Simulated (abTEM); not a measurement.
# Intensity of 200 against tilt in MgS

MgS, cubic, space group Fm3̄m (No. 225), with a = 5.227 Å. A beam of 300 keV electrons is tilted in steps through the Bragg condition of 200 (1.0 on the axis, a tilt of 3.77 mrad), in a multislice simulation (abTEM) with the atoms at rest. It is also turned 55 mrad off the zone axis [001], so that at the Bragg condition 89 % or more of the intensity stays in the row of reflections through the direct beam and 200.

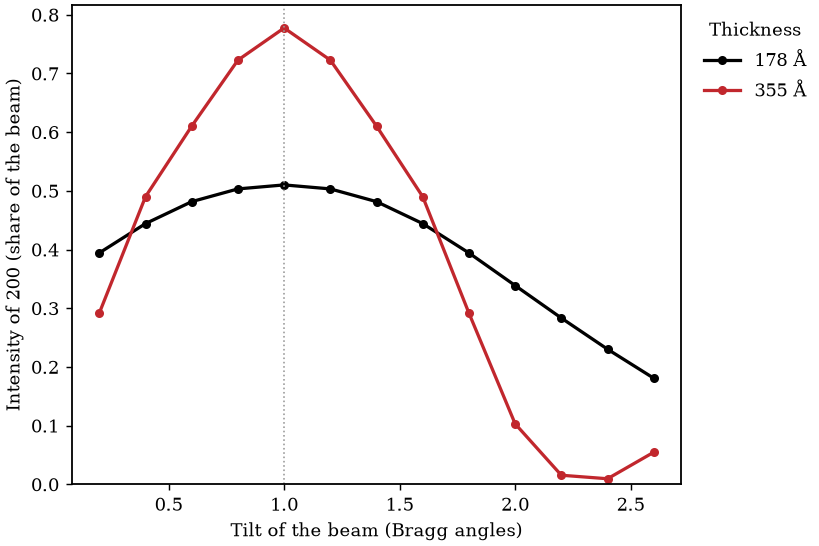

Behind 178 Å the curve is a single broad hump of 51 %. Behind 355 Å the highest value shown is 78 %, at the Bragg condition.

Measured cost: 16 s on 1 thread of Intel Xeon Platinum 8488C (Sapphire Rapids), shared host (abTEM, rocking curves, MgS).
